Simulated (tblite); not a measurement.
## C₆H₇NO₂Si: geometry relaxation (part 1 of 3)

System: C₆H₇NO₂Si.
Method: GFN2-xTB geometry optimisation, gas phase (tblite 0.8.0).

It belongs to a series of runs on one base structure; here: H on C replaced by COCH3.

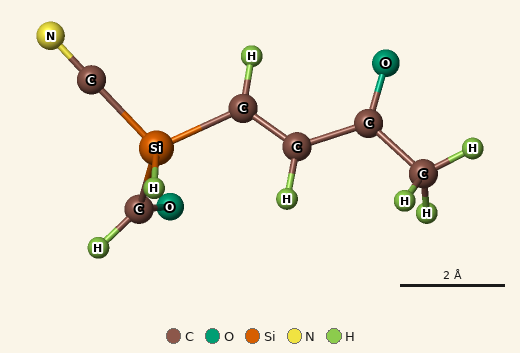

Figure 1. The input geometry (ball-and-stick view, seen at a tilt).

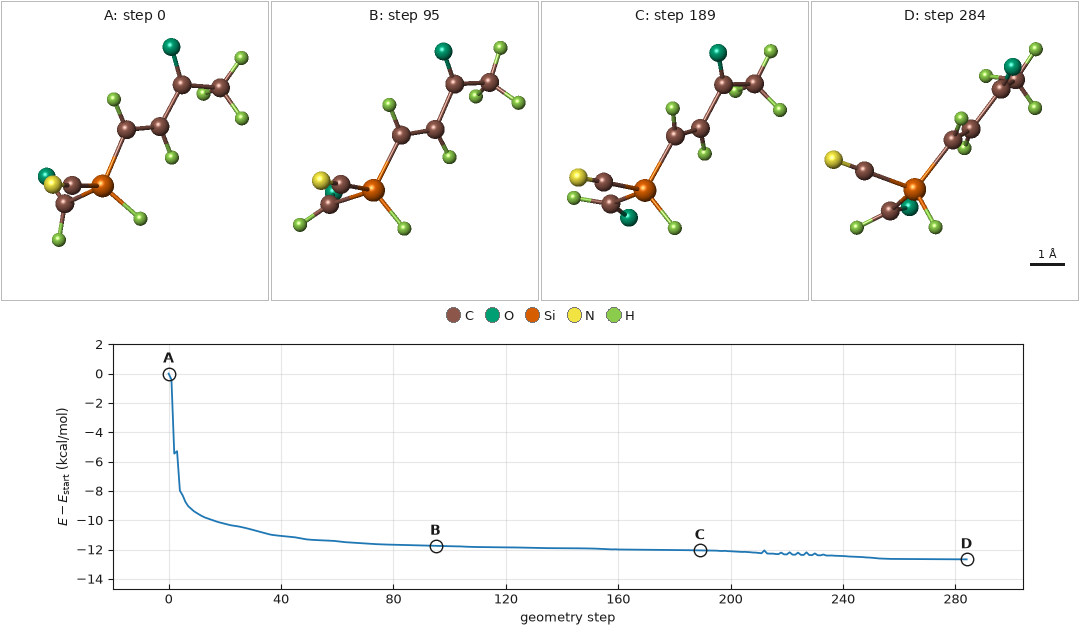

Figure 2. Frames of the relaxation (ball-and-stick view, seen at a tilt) above the curves, on which the letters mark them (steps are counted from 0).

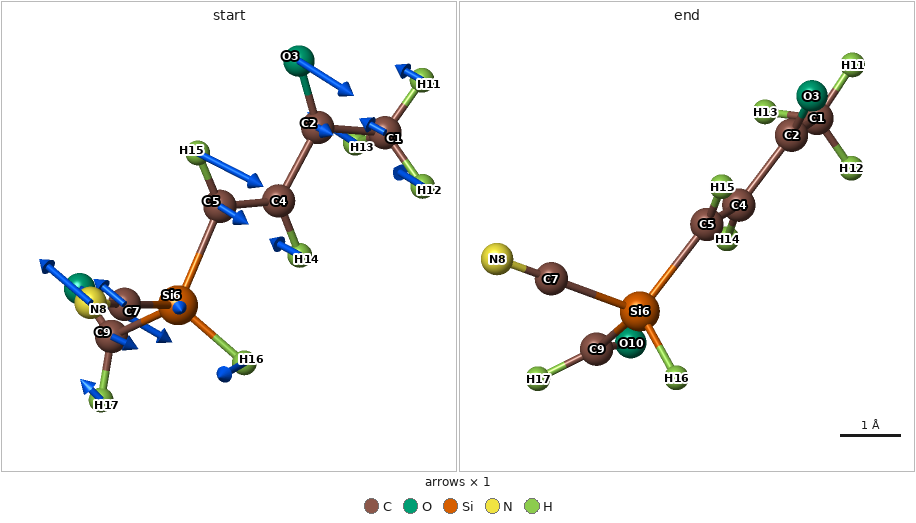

Figure 3. Before (left) and after (right) the relaxation, at one scale (ball-and-stick view, seen at a tilt). The blue arrows give the displacements, at true length. The largest move after the best rigid fit is that of O10, 1.85 Å. Largest moves by element: O 1.85 Å, H 1.41 Å, N 1.35 Å, C 0.75 Å, Si 0.30 Å. Among the contacts that change: Si6–C9 1.835 → 1.930 Å, C2–O3 1.273 → 1.209 Å, Si6–C7 1.814 → 1.870 Å, C1–H12 1.129 → 1.089 Å. Among the angles that change: C4–C5–Si6 117.3° → 124.8°, C5–Si6–H16 108.0° → 114.8°, C2–C1–H13 104.1° → 109.8°. The energy falls by 12.7 kcal/mol in 284 geometry steps. The largest force component goes from 3.5 to 0.007 eV/Å. (Atoms are counted from 1 in the order of the input.)

The input and output of the run follow.

Input file
```
{"job": {"kind": "relax", "xc": "GFN2-xTB", "basis": "xTB"}, "charge": 0, "multiplicity": 1}
C      3.081200    -0.392500    -0.693800
C      2.056400     0.547100    -0.094500
O      2.360800     1.761100     0.136900
C      0.758800    -0.014100     0.224200
C     -0.232000     0.669400     0.777600
Si    -1.804400    -0.230400     1.091800
C     -2.776900     0.691400     2.314700
N     -3.384300     1.289100     3.097000
C     -2.789900    -0.453700    -0.439800
O     -2.642700     0.266600    -1.421000
H      4.091100     0.000200    -0.637900
H      3.039100    -1.391100    -0.169200
H      2.732300    -0.544800    -1.730600
H      0.597300    -1.074700     0.012200
H     -0.095900     1.728300     0.999200
H     -1.465500    -1.585400     1.595700
H     -3.532400    -1.254600    -0.422900
```

The first line tells a small driver script what to run in tblite; the rest is the geometry in Å.

Launch command:
```bash
OMP_NUM_THREADS=1 python <driver script> task.json out
```

Output
```
step      E/eV     max force
  0    -790.00735    4.157
  1    -790.02516    6.842
  2    -790.24398    4.369
  3    -790.23683    3.045
  4    -790.35359    0.424
  5    -790.36761    0.371
  6    -790.38720    0.619
  7    -790.39970    0.497
  8    -790.40701    0.212
  9    -790.41447    0.317
 10    -790.41964    0.263
 11    -790.42472    0.188
 12    -790.42931    0.173
 13    -790.43320    0.198
 14    -790.43617    0.141
 15    -790.43885    0.116
 16    -790.44178    0.137
 17    -790.44475    0.154
 18    -790.44724    0.146
 19    -790.44930    0.101
 20    -790.45134    0.154
 21    -790.45363    0.190
 22    -790.45572    0.132
 23    -790.45717    0.077
 24    -790.45832    0.088
 25    -790.45965    0.126
 26    -790.46133    0.132
 27    -790.46328    0.152
 28    -790.46530    0.123
 29    -790.46740    0.173
 30    -790.46971    0.194
 31    -790.47219    0.144
 32    -790.47450    0.125
 33    -790.47654    0.135
 34    -790.47865    0.197
 35    -790.48091    0.199
 36    -790.48300    0.132
 37    -790.48458    0.088
 38    -790.48568    0.086
 39    -790.48655    0.083
 40    -790.48736    0.083
 41    -790.48809    0.068
 42    -790.48881    0.074
 43    -790.48961    0.085
 44    -790.49045    0.108
 45    -790.49157    0.090
 46    -790.49309    0.110
 47    -790.49474    0.139
 48    -790.49617    0.123
 49    -790.49756    0.085
 50    -790.49840    0.092
 51    -790.49899    0.075
 52    -790.49953    0.065
 53    -790.50004    0.065
 54    -790.50029    0.079
 55    -790.50075    0.055
 56    -790.50103    0.061
 57    -790.50140    0.056
 58    -790.50173    0.065
 59    -790.50225    0.079
 60    -790.50305    0.096
 61    -790.50415    0.123
 62    -790.50523    0.121
 63    -790.50601    0.079
 64    -790.50656    0.066
 65    -790.50714    0.073
 66    -790.50766    0.146
 67    -790.50829    0.062
 68    -790.50880    0.054
 69    -790.50910    0.051
 70    -790.50965    0.071
 71    -790.51028    0.082
 72    -790.51102    0.083
 73    -790.51162    0.065
 74    -790.51182    0.190
 75    -790.51220    0.071
 76    -790.51244    0.052
 77    -790.51285    0.078
 78    -790.51306    0.055
 79    -790.51332    0.045
 80    -790.51351    0.036
 81    -790.51365    0.031
 82    -790.51384    0.040
 83    -790.51408    0.047
 84    -790.51422    0.127
 85    -790.51447    0.039
 86    -790.51465    0.031
 87    -790.51493    0.045
 88    -790.51519    0.057
 89    -790.51559    0.051
 90    -790.51588    0.036
 91    -790.51605    0.044
 92    -790.51616    0.046
 93    -790.51630    0.064
 94    -790.51649    0.034
 95    -790.51666    0.118
 96    -790.51691    0.034
 97    -790.51707    0.031
 98    -790.51721    0.035
 99    -790.51749    0.057
100    -790.51780    0.064
101    -790.51806    0.047
102    -790.51817    0.091
103    -790.51835    0.038
104    -790.51850    0.032
105    -790.51905    0.055
106    -790.51936    0.094
107    -790.51968    0.044
108    -790.51992    0.038
109    -790.52013    0.076
110    -790.52027    0.085
111    -790.52055    0.055
112    -790.52079    0.070
113    -790.52091    0.033
114    -790.52098    0.026
115    -790.52106    0.041
116    -790.52112    0.045
117    -790.52116    0.026
118    -790.52119    0.013
119    -790.52121    0.016
120    -790.52124    0.022
121    -790.52129    0.026
122    -790.52136    0.034
123    -790.52148    0.054
124    -790.52165    0.062
125    -790.52185    0.064
126    -790.52204    0.038
127    -790.52216    0.100
128    -790.52234    0.039
129    -790.52252    0.035
130    -790.52286    0.098
131    -790.52299    0.040
132    -790.52312    0.029
133    -790.52332    0.037
134    -790.52340    0.025
135    -790.52355    0.037
136    -790.52363    0.026
137    -790.52370    0.025
138    -790.52375    0.018
139    -790.52380    0.037
140    -790.52386    0.031
141    -790.52391    0.019
142    -790.52398    0.019
143    -790.52400    0.015
144    -790.52403    0.012
145    -790.52405    0.011
146    -790.52409    0.022
147    -790.52416    0.037
148    -790.52427    0.046
149    -790.52442    0.032
150    -790.52458    0.076
151    -790.52478    0.066
152    -790.52503    0.075
153    -790.52550    0.085
154    -790.52579    0.032
155    -790.52611    0.098
156    -790.52651    0.067
157    -790.52699    0.061
158    -790.52734    0.030
159    -790.52698    0.196
160    -790.52756    0.022
161    -790.52763    0.019
162    -790.52774    0.041
163    -790.52780    0.021
164    -790.52789    0.028
165    -790.52796    0.023
166    -790.52802    0.021
167    -790.52807    0.022
168    -790.52812    0.023
169    -790.52816    0.030
170    -790.52819    0.016
171    -790.52822    0.016
172    -790.52825    0.012
173    -790.52828    0.025
174    -790.52831    0.015
175    -790.52835    0.014
176    -790.52840    0.020
177    -790.52849    0.027
178    -790.52862    0.028
179    -790.52877    0.048
180    -790.52876    0.088
181    -790.52902    0.052
182    -790.52914    0.051
183    -790.52938    0.036
184    -790.52952    0.026
185    -790.52967    0.039
186    -790.52983    0.041
187    -790.52991    0.037
188    -790.53001    0.039
189    -790.53008    0.075
190    -790.53018    0.047
191    -790.53034    0.041
192    -790.53050    0.030
193    -790.53071    0.035
194    -790.53101    0.049
195    -790.53098    0.140
196    -790.53169    0.100
197    -790.53203    0.047
198    -790.53149    0.206
199    -790.53249    0.080
200    -790.53274    0.037
201    -790.53334    0.086
202    -790.53373    0.132
203    -790.53423    0.100
204    -790.53475    0.062
205    -790.53451    0.301
206    -790.53500    0.174
207    -790.53564    0.138
208    -790.53650    0.062
209    -790.53680    0.206
210    -790.53759    0.194
211    -790.53868    0.055
212    -790.53028    0.460
213    -790.53941    0.149
214    -790.53992    0.064
215    -790.53973    0.230
216    -790.54087    0.032
217    -790.54135    0.045
218    -790.53680    0.462
219    -790.54188    0.047
220    -790.54222    0.035
221    -790.53582    0.667
222    -790.54269    0.027
223    -790.54301    0.030
224    -790.53685    0.766
225    -790.54340    0.027
226    -790.54368    0.033
227    -790.53589    0.840
228    -790.54402    0.029
229    -790.54427    0.031
230    -790.53912    0.734
231    -790.54464    0.023
232    -790.54490    0.025
233    -790.54239    0.544
234    -790.54531    0.028
235    -790.54556    0.039
236    -790.54525    0.330
237    -790.54603    0.053
238    -790.54623    0.067
239    -790.54657    0.206
240    -790.54699    0.088
241    -790.54738    0.023
242    -790.54824    0.054
243    -790.54850    0.113
244    -790.54899    0.098
245    -790.54929    0.073
246    -790.54962    0.096
247    -790.55005    0.076
248    -790.55089    0.046
249    -790.55128    0.091
250    -790.55178    0.047
251    -790.55259    0.059
252    -790.55364    0.066
253    -790.55419    0.073
254    -790.55456    0.060
255    -790.55493    0.056
256    -790.55522    0.042
257    -790.55541    0.043
258    -790.55552    0.028
259    -790.55557    0.028
260    -790.55561    0.018
261    -790.55564    0.018
262    -790.55568    0.020
263    -790.55572    0.026
264    -790.55576    0.035
265    -790.55581    0.036
266    -790.55586    0.038
267    -790.55590    0.030
268    -790.55595    0.029
269    -790.55599    0.034
270    -790.55604    0.040
271    -790.55609    0.033
272    -790.55615    0.022
273    -790.55622    0.019
274    -790.55630    0.018
275    -790.55638    0.031
276    -790.55646    0.027
277    -790.55652    0.038
278    -790.55656    0.017
279    -790.55660    0.013
280    -790.55664    0.016
281    -790.55668    0.014
282    -790.55672    0.011
283    -790.55673    0.012
284    -790.55674    0.009
```

Trajectory as extended XYZ (Å, eV, eV/Å), 28 of the 285 frames kept, from step=0 to step=284
```
17
Properties=species:S:1:pos:R:3:forces:R:3 step=0 energy=-790.00735
C     3.0812   -0.3925   -0.6938   -0.8830  -0.9550   0.3200
C     2.0564    0.5471   -0.0945    2.0720   3.5350   0.7010
O     2.3608    1.7611    0.1369   -1.1360  -3.5410  -0.6630
C     0.7588   -0.0141    0.2242    0.1850  -0.6900  -0.3030
C    -0.2320    0.6694    0.7776    0.1160   0.9850   0.1040
Si   -1.8044   -0.2304    1.0918    1.1220  -1.0340   1.2060
C    -2.7769    0.6914    2.3147   -1.4990   1.2990   1.7900
N    -3.3843    1.2891    3.0970    0.7100  -0.7040  -0.9180
C    -2.7899   -0.4537   -0.4398   -0.4840   1.1750  -2.3860
O    -2.6427    0.2666   -1.4210   -0.3650  -1.1040   1.0080
H     4.0911    0.0002   -0.6379   -0.1700   0.0930  -0.1770
H     3.0391   -1.3911   -0.1692    0.0490   0.9780  -0.5370
H     2.7323   -0.5448   -1.7306    0.4950  -0.0290   0.3160
H     0.5973   -1.0747    0.0122    0.3150   0.2900  -0.0640
H    -0.0959    1.7283    0.9992    0.0640  -0.2370  -0.0830
H    -1.4655   -1.5854    1.5957   -0.2180   0.1760   0.0260
H    -3.5324   -1.2546   -0.4229   -0.3740  -0.2370  -0.3400
17
Properties=species:S:1:pos:R:3:forces:R:3 step=11 energy=-790.42472
C     3.0804   -0.3996   -0.6977   -0.0230   0.0760  -0.0100
C     2.1076    0.5850   -0.0885    0.0980   0.0290   0.0580
O     2.3753    1.7435    0.1355   -0.0300  -0.1700  -0.0580
C     0.7902   -0.0122    0.2265    0.0590   0.0180  -0.0740
C    -0.2159    0.6680    0.7836    0.1180  -0.1070  -0.0790
Si   -1.8046   -0.2590    1.1546    0.0040   0.0410   0.0210
C    -2.8235    0.7016    2.3894   -0.0190   0.0070  -0.0390
N    -3.4336    1.3230    3.1333    0.0060  -0.0520  -0.0110
C    -2.8359   -0.4436   -0.4743   -0.0320   0.0180  -0.0030
O    -2.6785    0.2309   -1.4553    0.0750   0.0550   0.0150
H     4.0914    0.0044   -0.6764   -0.0760  -0.0570   0.0020
H     3.0347   -1.3576   -0.1756    0.0670   0.1660  -0.0560
H     2.7887   -0.5659   -1.7367    0.0290   0.0000   0.0660
H     0.6829   -1.0618   -0.0171    0.0240   0.0180   0.0280
H    -0.0557    1.7221    0.9833   -0.0730  -0.0740   0.0430
H    -1.5179   -1.6146    1.6529   -0.1330   0.1020   0.0270
H    -3.5928   -1.2522   -0.4979   -0.0940  -0.0690   0.0700
17
Properties=species:S:1:pos:R:3:forces:R:3 step=21 energy=-790.45363
C     3.1188   -0.3791   -0.7136   -0.0470   0.0600   0.0200
C     2.1373    0.5894   -0.0974   -0.0730  -0.1650   0.0600
O     2.3866    1.7458    0.1375    0.0090   0.0800  -0.0030
C     0.8248   -0.0366    0.2091   -0.0150   0.0120  -0.0140
C    -0.2009    0.6158    0.7646    0.0600  -0.0460   0.0470
Si   -1.8228   -0.2503    1.1541    0.0390   0.0430  -0.0540
C    -2.8432    0.7315    2.3686    0.0090  -0.0170   0.0210
N    -3.4649    1.2941    3.1481   -0.0180   0.0400  -0.0240
C    -2.8628   -0.4357   -0.4647   -0.0350  -0.0210  -0.0160
O    -2.6746    0.2187   -1.4537    0.0280   0.0390  -0.0470
H     4.1255    0.0323   -0.7117   -0.0530   0.0000  -0.0030
H     3.0919   -1.3238   -0.1720    0.0810   0.0500  -0.0490
H     2.8105   -0.5656   -1.7427    0.0330  -0.0150   0.0230
H     0.7475   -1.0884   -0.0378   -0.0340   0.0380   0.0050
H    -0.0704    1.6676    0.9991    0.0460  -0.0390  -0.0560
H    -1.6579   -1.5864    1.7270    0.0020  -0.0760   0.0320
H    -3.6525   -1.2173   -0.4752   -0.0320   0.0170   0.0580
```

The GFN2-xTB geometry optimisation behind this (17 atoms in its input) took 7.6 s (wall time) on one thread of Intel Xeon at 2.5 GHz, with a peak memory of 0.18 GiB. The host was shared, so the time is rough.
